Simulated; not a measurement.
Molecular dynamics, with input and output: Ge2H5O2F (part 1 of 2)

The run: molecular dynamics of Ge2H5O2F. Method and program: RKS B3LYP-D4/def2-SVP.

It belongs to a series of runs on one base structure; here: dynamics from the start.

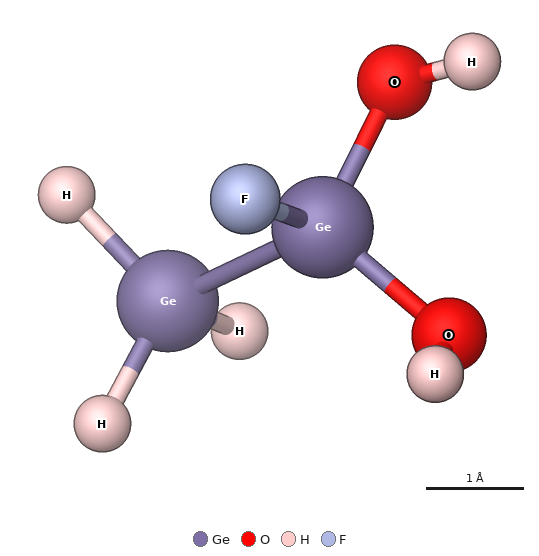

**Figure 1.** The structure as given in the input (ball-and-stick view, seen at a tilt). Sticks mark near contacts.

Key numbers:

| quantity | value |
| --- | --- |
| outcome | finished |
| mean temperature over the second half | 122 K |
| trajectory | 100 steps, 25 fs |
| ensemble | nvt_nose_hoover |
| temperature in the input | 200.0 K |
| time step | 0.25 fs |
| potential energy (last step) | −119914.4959 eV |
| mean-field energy (last step) | −119914.1527 eV |
| largest force (length of the vector) (last step) | 1.281 eV/Å |
| hardware | 4 threads of Arm Neoverse V1, 24 GiB of memory available, shared host |
| wall time | 4.4 min (CPU time 16 min) |
| peak memory | 0.38 GiB |

So short a trajectory is not equilibrated. The temperature stays far from the 200 K of the thermostat over the second half: the run isn't equilibrated.

Input file:
```yaml
crystal:
  periodic: [false, false, false]
  atoms:
    - { symbol: Ge, position_ang: [-0.037864, -0.338294, 0.017166] }
    - { symbol: O, position_ang: [0.413568, -0.49243, 1.730613] }
    - { symbol: H, position_ang: [-0.119969, 0.083186, 2.297052] }
    - { symbol: O, position_ang: [1.454425, -0.120186, -0.905454] }
    - { symbol: H, position_ang: [2.109984, 0.409033, -0.427891] }
    - { symbol: F, position_ang: [-0.95469, 1.159398, -0.02163] }
    - { symbol: Ge, position_ang: [-1.340075, -2.141452, -0.951746] }
    - { symbol: H, position_ang: [-2.65795, -2.261135, -0.166972] }
    - { symbol: H, position_ang: [-1.629417, -1.813822, -2.425399] }
    - { symbol: H, position_ang: [-0.537413, -3.447996, -0.83754] }
basis:
  gaussian: { orbitals: def2-SVP }
hamiltonian:
  xc: b3lyp
  dispersion: d4
md:
  timestep: 0.25
  n_steps: 100
  ensemble: nvt_nose_hoover
  temperature: 200.0
  initial_velocities: maxwell_boltzmann
  seed: 75223
```

Run as:
```bash
dft run input.yaml --threads 4 --pin off --max-ram 5120MiB --backend cpu --events-out ev --progress --plain --runs-dir out
```

Output:
```
Engine: dft, aarch64-unknown-linux-gnu
Functional definition: B3LYP
  parameter a0 = 0.2
  parameter ax = 0.72
  parameter ac = 0.81
  exchange = (1 - a0 - ax)*slater_x + ax*b88_x + a0*exact_x
  correlation = (1 - ac)*vwn_rpa_c + ac*lyp_c
1366 factors; integrals over basis functions are off by at most 3.3e-4 eV
mean field evaluation 1: about -119904.0765 eV, gradient 7.9e1 eV
mean field evaluation 2: about -119879.0110 eV, gradient 1.4e2 eV
mean field evaluation 4: about -119914.1308 eV, gradient 8.5e0 eV
mean field evaluation 8: about -119914.2544 eV, gradient 8.2e-2 eV
mean field evaluation 16: about -119914.2544 eV, gradient 4.3e-5 eV
mean field -119914.25437865 eV, -4406.7675676146 hartree, gradient 4.3e-5 eV, S^2 0.000000; 0 other end points of the search recorded, 0 dependent functions left out
the calculation of the forces begins
reference -119914.25464387 eV, -4406.7675773612 hartree; 47, 47 occupied and 84, 84 virtual orbitals, 1366 factors
md step     0: t =     0.00 fs  T =   200.0 K  F+E_penalty+E_count = -119914.60051638 eV  E_kin = 0.206816 eV  conserved = -119914.39370039 eV  (27 SCF iters)
these checks for a lower state are left out or cut short: starts, cluster_reference, orbital_swaps, neighbouring_geometries, increment
1366 factors; integrals over basis functions are off by at most 3.3e-4 eV
mean field -119914.25355477 eV, -4406.7675373373 hartree, gradient 2.4e-5 eV, S^2 0.000000; 0 other end points of the search recorded, 0 dependent functions left out
the calculation of the forces begins
reference -119914.25382024 eV, -4406.7675470931 hartree; 47, 47 occupied and 84, 84 virtual orbitals, 1366 factors
md step     1: t =     0.25 fs  T =   199.2 K  F+E_penalty+E_count = -119914.59966534 eV  E_kin = 0.205971 eV  conserved = -119914.39369484 eV  (23 SCF iters)
[... from here on the SCF iterations and repeated set-up lines of each step are left out, up to the last step ...]
md step     2: t =     0.50 fs  T =   196.8 K  F+E_penalty+E_count = -119914.59720772 eV  E_kin = 0.203528 eV  conserved = -119914.39367961 eV  (25 SCF iters)
md step     3: t =     0.75 fs  T =   193.1 K  F+E_penalty+E_count = -119914.59337831 eV  E_kin = 0.199721 eV  conserved = -119914.39365770 eV  (24 SCF iters)
md step     4: t =     1.00 fs  T =   188.5 K  F+E_penalty+E_count = -119914.58852451 eV  E_kin = 0.194893 eV  conserved = -119914.39363183 eV  (24 SCF iters)
md step     5: t =     1.25 fs  T =   183.2 K  F+E_penalty+E_count = -119914.58306338 eV  E_kin = 0.189460 eV  conserved = -119914.39360414 eV  (25 SCF iters)
md step     6: t =     1.50 fs  T =   177.8 K  F+E_penalty+E_count = -119914.57743697 eV  E_kin = 0.183860 eV  conserved = -119914.39357778 eV  (25 SCF iters)
md step     7: t =     1.75 fs  T =   172.6 K  F+E_penalty+E_count = -119914.57206597 eV  E_kin = 0.178512 eV  conserved = -119914.39355530 eV  (25 SCF iters)
md step     8: t =     2.00 fs  T =   168.0 K  F+E_penalty+E_count = -119914.56731028 eV  E_kin = 0.173774 eV  conserved = -119914.39353859 eV  (24 SCF iters)
md step     9: t =     2.25 fs  T =   164.3 K  F+E_penalty+E_count = -119914.56343777 eV  E_kin = 0.169913 eV  conserved = -119914.39352895 eV  (24 SCF iters)
md step    10: t =     2.50 fs  T =   161.6 K  F+E_penalty+E_count = -119914.56060298 eV  E_kin = 0.167081 eV  conserved = -119914.39352727 eV  (25 SCF iters)
md step    11: t =     2.75 fs  T =   159.9 K  F+E_penalty+E_count = -119914.55883587 eV  E_kin = 0.165310 eV  conserved = -119914.39353312 eV  (25 SCF iters)
md step    12: t =     3.00 fs  T =   159.1 K  F+E_penalty+E_count = -119914.55804379 eV  E_kin = 0.164508 eV  conserved = -119914.39354589 eV  (25 SCF iters)
md step    13: t =     3.25 fs  T =   159.1 K  F+E_penalty+E_count = -119914.55802315 eV  E_kin = 0.164472 eV  conserved = -119914.39356415 eV  (25 SCF iters)
md step    14: t =     3.50 fs  T =   159.5 K  F+E_penalty+E_count = -119914.55848255 eV  E_kin = 0.164913 eV  conserved = -119914.39358588 eV  (25 SCF iters)
md step    15: t =     3.75 fs  T =   160.0 K  F+E_penalty+E_count = -119914.55907533 eV  E_kin = 0.165486 eV  conserved = -119914.39360868 eV  (25 SCF iters)
md step    16: t =     4.00 fs  T =   160.4 K  F+E_penalty+E_count = -119914.55943903 eV  E_kin = 0.165833 eV  conserved = -119914.39362980 eV  (25 SCF iters)
md step    17: t =     4.25 fs  T =   160.2 K  F+E_penalty+E_count = -119914.55923917 eV  E_kin = 0.165621 eV  conserved = -119914.39364653 eV  (24 SCF iters)
md step    18: t =     4.50 fs  T =   159.2 K  F+E_penalty+E_count = -119914.55821248 eV  E_kin = 0.164589 eV  conserved = -119914.39365647 eV  (24 SCF iters)
md step    19: t =     4.75 fs  T =   157.2 K  F+E_penalty+E_count = -119914.55620451 eV  E_kin = 0.162585 eV  conserved = -119914.39365784 eV  (24 SCF iters)
md step    20: t =     5.00 fs  T =   154.3 K  F+E_penalty+E_count = -119914.55319608 eV  E_kin = 0.159590 eV  conserved = -119914.39365014 eV  (24 SCF iters)
md step    21: t =     5.25 fs  T =   150.6 K  F+E_penalty+E_count = -119914.54931255 eV  E_kin = 0.155729 eV  conserved = -119914.39363410 eV  (27 SCF iters)
md step    22: t =     5.50 fs  T =   146.3 K  F+E_penalty+E_count = -119914.54481233 eV  E_kin = 0.151257 eV  conserved = -119914.39361145 eV  (24 SCF iters)
md step    23: t =     5.75 fs  T =   141.7 K  F+E_penalty+E_count = -119914.54005504 eV  E_kin = 0.146533 eV  conserved = -119914.39358538 eV  (24 SCF iters)
md step    24: t =     6.00 fs  T =   137.3 K  F+E_penalty+E_count = -119914.53545031 eV  E_kin = 0.141960 eV  conserved = -119914.39356023 eV  (25 SCF iters)
md step    25: t =     6.25 fs  T =   133.4 K  F+E_penalty+E_count = -119914.53139410 eV  E_kin = 0.137932 eV  conserved = -119914.39353998 eV  (25 SCF iters)
md step    26: t =     6.50 fs  T =   130.3 K  F+E_penalty+E_count = -119914.52820475 eV  E_kin = 0.134762 eV  conserved = -119914.39352812 eV  (24 SCF iters)
md step    27: t =     6.75 fs  T =   128.3 K  F+E_penalty+E_count = -119914.52606860 eV  E_kin = 0.132635 eV  conserved = -119914.39352677 eV  (23 SCF iters)
md step    28: t =     7.00 fs  T =   127.2 K  F+E_penalty+E_count = -119914.52500648 eV  E_kin = 0.131572 eV  conserved = -119914.39353636 eV  (24 SCF iters)
md step    29: t =     7.25 fs  T =   127.1 K  F+E_penalty+E_count = -119914.52486739 eV  E_kin = 0.131423 eV  conserved = -119914.39355526 eV  (24 SCF iters)
md step    30: t =     7.50 fs  T =   127.5 K  F+E_penalty+E_count = -119914.52535165 eV  E_kin = 0.131892 eV  conserved = -119914.39358019 eV  (24 SCF iters)
md step    31: t =     7.75 fs  T =   128.2 K  F+E_penalty+E_count = -119914.52605949 eV  E_kin = 0.132583 eV  conserved = -119914.39360792 eV  (25 SCF iters)
md step    32: t =     8.00 fs  T =   128.7 K  F+E_penalty+E_count = -119914.52655163 eV  E_kin = 0.133060 eV  conserved = -119914.39363373 eV  (25 SCF iters)
md step    33: t =     8.25 fs  T =   128.5 K  F+E_penalty+E_count = -119914.52641785 eV  E_kin = 0.132918 eV  conserved = -119914.39365386 eV  (25 SCF iters)
md step    34: t =     8.50 fs  T =   127.5 K  F+E_penalty+E_count = -119914.52533594 eV  E_kin = 0.131836 eV  conserved = -119914.39366559 eV  (25 SCF iters)
md step    35: t =     8.75 fs  T =   125.4 K  F+E_penalty+E_count = -119914.52311513 eV  E_kin = 0.129626 eV  conserved = -119914.39366749 eV  (25 SCF iters)
md step    36: t =     9.00 fs  T =   122.1 K  F+E_penalty+E_count = -119914.51971877 eV  E_kin = 0.126251 eV  conserved = -119914.39365962 eV  (25 SCF iters)
md step    37: t =     9.25 fs  T =   117.8 K  F+E_penalty+E_count = -119914.51526510 eV  E_kin = 0.121827 eV  conserved = -119914.39364328 eV  (25 SCF iters)
md step    38: t =     9.50 fs  T =   112.8 K  F+E_penalty+E_count = -119914.51000872 eV  E_kin = 0.116606 eV  conserved = -119914.39362068 eV  (25 SCF iters)
md step    39: t =     9.75 fs  T =   107.3 K  F+E_penalty+E_count = -119914.50430717 eV  E_kin = 0.110944 eV  conserved = -119914.39359414 eV  (24 SCF iters)
md step    40: t =    10.00 fs  T =   101.8 K  F+E_penalty+E_count = -119914.49857975 eV  E_kin = 0.105258 eV  conserved = -119914.39356671 eV  (25 SCF iters)
md step    41: t =    10.25 fs  T =    96.7 K  F+E_penalty+E_count = -119914.49326156 eV  E_kin = 0.099978 eV  conserved = -119914.39354131 eV  (23 SCF iters)
md step    42: t =    10.50 fs  T =    92.4 K  F+E_penalty+E_count = -119914.48875890 eV  E_kin = 0.095510 eV  conserved = -119914.39352002 eV  (24 SCF iters)
md step    43: t =    10.75 fs  T =    89.2 K  F+E_penalty+E_count = -119914.48541144 eV  E_kin = 0.092191 eV  conserved = -119914.39350489 eV  (24 SCF iters)
md step    44: t =    11.00 fs  T =    87.3 K  F+E_penalty+E_count = -119914.48346075 eV  E_kin = 0.090261 eV  conserved = -119914.39349723 eV  (28 SCF iters)
md step    45: t =    11.25 fs  T =    86.9 K  F+E_penalty+E_count = -119914.48302930 eV  E_kin = 0.089844 eV  conserved = -119914.39349766 eV  (24 SCF iters)
md step    46: t =    11.50 fs  T =    87.9 K  F+E_penalty+E_count = -119914.48411040 eV  E_kin = 0.090931 eV  conserved = -119914.39350611 eV  (24 SCF iters)
md step    47: t =    11.75 fs  T =    90.3 K  F+E_penalty+E_count = -119914.48656925 eV  E_kin = 0.093390 eV  conserved = -119914.39352179 eV  (24 SCF iters)
md step    48: t =    12.00 fs  T =    93.8 K  F+E_penalty+E_count = -119914.49015578 eV  E_kin = 0.096972 eV  conserved = -119914.39354350 eV  (24 SCF iters)
md step    49: t =    12.25 fs  T =    98.0 K  F+E_penalty+E_count = -119914.49452712 eV  E_kin = 0.101336 eV  conserved = -119914.39356880 eV  (24 SCF iters)
md step    50: t =    12.50 fs  T =   102.6 K  F+E_penalty+E_count = -119914.49928154 eV  E_kin = 0.106083 eV  conserved = -119914.39359539 eV  (24 SCF iters)
md step    51: t =    12.75 fs  T =   107.1 K  F+E_penalty+E_count = -119914.50399797 eV  E_kin = 0.110796 eV  conserved = -119914.39362039 eV  (25 SCF iters)
md step    52: t =    13.00 fs  T =   111.3 K  F+E_penalty+E_count = -119914.50828107 eV  E_kin = 0.115081 eV  conserved = -119914.39364115 eV  (25 SCF iters)
md step    53: t =    13.25 fs  T =   114.7 K  F+E_penalty+E_count = -119914.51180547 eV  E_kin = 0.118616 eV  conserved = -119914.39365505 eV  (25 SCF iters)
md step    54: t =    13.50 fs  T =   117.2 K  F+E_penalty+E_count = -119914.51435567 eV  E_kin = 0.121187 eV  conserved = -119914.39366026 eV  (25 SCF iters)
md step    55: t =    13.75 fs  T =   118.7 K  F+E_penalty+E_count = -119914.51585442 eV  E_kin = 0.122717 eV  conserved = -119914.39365581 eV  (25 SCF iters)
md step    56: t =    14.00 fs  T =   119.2 K  F+E_penalty+E_count = -119914.51637577 eV  E_kin = 0.123279 eV  conserved = -119914.39364284 eV  (25 SCF iters)
md step    57: t =    14.25 fs  T =   119.0 K  F+E_penalty+E_count = -119914.51613451 eV  E_kin = 0.123086 eV  conserved = -119914.39362241 eV  (24 SCF iters)
md step    58: t =    14.50 fs  T =   118.4 K  F+E_penalty+E_count = -119914.51545831 eV  E_kin = 0.122463 eV  conserved = -119914.39359787 eV  (25 SCF iters)
md step    59: t =    14.75 fs  T =   117.8 K  F+E_penalty+E_count = -119914.51473681 eV  E_kin = 0.121795 eV  conserved = -119914.39357324 eV  (25 SCF iters)
md step    60: t =    15.00 fs  T =   117.5 K  F+E_penalty+E_count = -119914.51435902 eV  E_kin = 0.121468 eV  conserved = -119914.39355274 eV  (24 SCF iters)
md step    61: t =    15.25 fs  T =   117.8 K  F+E_penalty+E_count = -119914.51464763 eV  E_kin = 0.121799 eV  conserved = -119914.39354004 eV  (24 SCF iters)
md step    62: t =    15.50 fs  T =   118.9 K  F+E_penalty+E_count = -119914.51580227 eV  E_kin = 0.122988 eV  conserved = -119914.39353751 eV  (23 SCF iters)
md step    63: t =    15.75 fs  T =   121.0 K  F+E_penalty+E_count = -119914.51786254 eV  E_kin = 0.125072 eV  conserved = -119914.39354577 eV  (23 SCF iters)
md step    64: t =    16.00 fs  T =   123.7 K  F+E_penalty+E_count = -119914.52069842 eV  E_kin = 0.127924 eV  conserved = -119914.39356346 eV  (24 SCF iters)
md step    65: t =    16.25 fs  T =   126.9 K  F+E_penalty+E_count = -119914.52403038 eV  E_kin = 0.131266 eV  conserved = -119914.39358780 eV  (24 SCF iters)
md step    66: t =    16.50 fs  T =   130.3 K  F+E_penalty+E_count = -119914.52747430 eV  E_kin = 0.134720 eV  conserved = -119914.39361476 eV  (24 SCF iters)
md step    67: t =    16.75 fs  T =   133.3 K  F+E_penalty+E_count = -119914.53060365 eV  E_kin = 0.137862 eV  conserved = -119914.39364008 eV  (24 SCF iters)
md step    68: t =    17.00 fs  T =   135.7 K  F+E_penalty+E_count = -119914.53301620 eV  E_kin = 0.140294 eV  conserved = -119914.39365989 eV  (28 SCF iters)
md step    69: t =    17.25 fs  T =   137.0 K  F+E_penalty+E_count = -119914.53439441 eV  E_kin = 0.141701 eV  conserved = -119914.39367146 eV  (25 SCF iters)
md step    70: t =    17.50 fs  T =   137.2 K  F+E_penalty+E_count = -119914.53454970 eV  E_kin = 0.141896 eV  conserved = -119914.39367340 eV  (25 SCF iters)
md step    71: t =    17.75 fs  T =   136.2 K  F+E_penalty+E_count = -119914.53344566 eV  E_kin = 0.140842 eV  conserved = -119914.39366562 eV  (25 SCF iters)
md step    72: t =    18.00 fs  T =   134.1 K  F+E_penalty+E_count = -119914.53119951 eV  E_kin = 0.138653 eV  conserved = -119914.39364963 eV  (25 SCF iters)
md step    73: t =    18.25 fs  T =   131.1 K  F+E_penalty+E_count = -119914.52806226 eV  E_kin = 0.135580 eV  conserved = -119914.39362720 eV  (25 SCF iters)
md step    74: t =    18.50 fs  T =   127.6 K  F+E_penalty+E_count = -119914.52438590 eV  E_kin = 0.131971 eV  conserved = -119914.39360122 eV  (25 SCF iters)
md step    75: t =    18.75 fs  T =   124.0 K  F+E_penalty+E_count = -119914.52057953 eV  E_kin = 0.128232 eV  conserved = -119914.39357484 eV  (25 SCF iters)
md step    76: t =    19.00 fs  T =   120.7 K  F+E_penalty+E_count = -119914.51706202 eV  E_kin = 0.124779 eV  conserved = -119914.39355068 eV  (24 SCF iters)
md step    77: t =    19.25 fs  T =   118.0 K  F+E_penalty+E_count = -119914.51421757 eV  E_kin = 0.121994 eV  conserved = -119914.39353124 eV  (23 SCF iters)
md step    78: t =    19.50 fs  T =   116.2 K  F+E_penalty+E_count = -119914.51235577 eV  E_kin = 0.120184 eV  conserved = -119914.39351843 eV  (23 SCF iters)
md step    79: t =    19.75 fs  T =   115.6 K  F+E_penalty+E_count = -119914.51168073 eV  E_kin = 0.119554 eV  conserved = -119914.39351344 eV  (24 SCF iters)
md step    80: t =    20.00 fs  T =   116.2 K  F+E_penalty+E_count = -119914.51227099 eV  E_kin = 0.120182 eV  conserved = -119914.39351693 eV  (24 SCF iters)
md step    81: t =    20.25 fs  T =   118.0 K  F+E_penalty+E_count = -119914.51407048 eV  E_kin = 0.122011 eV  conserved = -119914.39352863 eV  (24 SCF iters)
md step    82: t =    20.50 fs  T =   120.7 K  F+E_penalty+E_count = -119914.51689216 eV  E_kin = 0.124857 eV  conserved = -119914.39354757 eV  (23 SCF iters)
md step    83: t =    20.75 fs  T =   124.2 K  F+E_penalty+E_count = -119914.52043352 eV  E_kin = 0.128419 eV  conserved = -119914.39357212 eV  (23 SCF iters)
md step    84: t =    21.00 fs  T =   127.9 K  F+E_penalty+E_count = -119914.52430315 eV  E_kin = 0.132308 eV  conserved = -119914.39359978 eV  (25 SCF iters)
md step    85: t =    21.25 fs  T =   131.6 K  F+E_penalty+E_count = -119914.52805837 eV  E_kin = 0.136084 eV  conserved = -119914.39362834 eV  (24 SCF iters)
md step    86: t =    21.50 fs  T =   134.7 K  F+E_penalty+E_count = -119914.53124787 eV  E_kin = 0.139298 eV  conserved = -119914.39365434 eV  (24 SCF iters)
md step    87: t =    21.75 fs  T =   136.9 K  F+E_penalty+E_count = -119914.53346149 eV  E_kin = 0.141544 eV  conserved = -119914.39367489 eV  (24 SCF iters)
md step    88: t =    22.00 fs  T =   137.8 K  F+E_penalty+E_count = -119914.53437753 eV  E_kin = 0.142501 eV  conserved = -119914.39368737 eV  (25 SCF iters)
md step    89: t =    22.25 fs  T =   137.3 K  F+E_penalty+E_count = -119914.53380420 eV  E_kin = 0.141979 eV  conserved = -119914.39368984 eV  (24 SCF iters)
md step    90: t =    22.50 fs  T =   135.3 K  F+E_penalty+E_count = -119914.53170892 eV  E_kin = 0.139947 eV  conserved = -119914.39368153 eV  (24 SCF iters)
md step    91: t =    22.75 fs  T =   132.0 K  F+E_penalty+E_count = -119914.52822913 eV  E_kin = 0.136539 eV  conserved = -119914.39366316 eV  (24 SCF iters)
md step    92: t =    23.00 fs  T =   127.7 K  F+E_penalty+E_count = -119914.52366045 eV  E_kin = 0.132050 eV  conserved = -119914.39363693 eV  (27 SCF iters)
md step    93: t =    23.25 fs  T =   122.7 K  F+E_penalty+E_count = -119914.51842137 eV  E_kin = 0.126893 eV  conserved = -119914.39360637 eV  (25 SCF iters)
md step    94: t =    23.50 fs  T =   117.5 K  F+E_penalty+E_count = -119914.51299716 eV  E_kin = 0.121549 eV  conserved = -119914.39357589 eV  (24 SCF iters)
md step    95: t =    23.75 fs  T =   112.7 K  F+E_penalty+E_count = -119914.50787047 eV  E_kin = 0.116497 eV  conserved = -119914.39355005 eV  (23 SCF iters)
md step    96: t =    24.00 fs  T =   108.4 K  F+E_penalty+E_count = -119914.50344977 eV  E_kin = 0.112141 eV  conserved = -119914.39353276 eV  (23 SCF iters)
md step    97: t =    24.25 fs  T =   105.2 K  F+E_penalty+E_count = -119914.50000834 eV  E_kin = 0.108753 eV  conserved = -119914.39352649 eV  (24 SCF iters)
md step    98: t =    24.50 fs  T =   102.9 K  F+E_penalty+E_count = -119914.49764529 eV  E_kin = 0.106430 eV  conserved = -119914.39353179 eV  (24 SCF iters)
md step    99: t =    24.75 fs  T =   101.6 K  F+E_penalty+E_count = -119914.49627651 eV  E_kin = 0.105092 eV  conserved = -119914.39354734 eV  (23 SCF iters)
these checks for a lower state are left out or cut short: starts, cluster_reference, orbital_swaps, neighbouring_geometries, increment
1366 factors; integrals over basis functions are off by at most 3.5e-4 eV
mean field -119914.15243676 eV, -4406.7638213189 hartree, gradient 1.8e-5 eV, S^2 0.000000; 0 other end points of the search recorded, 0 dependent functions left out
the calculation of the forces begins
reference -119914.15270228 eV, -4406.7638310766 hartree; 47, 47 occupied and 84, 84 virtual orbitals, 1366 factors
1366 factors; integrals over basis functions are off by at most 3.5e-4 eV
mean field -119914.15243676 eV, -4406.7638213190 hartree, gradient 1.8e-5 eV, S^2 0.000000; 1 other end points of the search recorded, 0 dependent functions left out
the calculation of the forces begins
reference -119914.15270228 eV, -4406.7638310766 hartree; 47, 47 occupied and 84, 84 virtual orbitals, 1366 factors
md step   100: t =    25.00 fs  T =   101.1 K  F+E_penalty+E_count = -119914.49565633 eV  E_kin = 0.104495 eV  conserved = -119914.39356989 eV  (28 SCF iters)
```
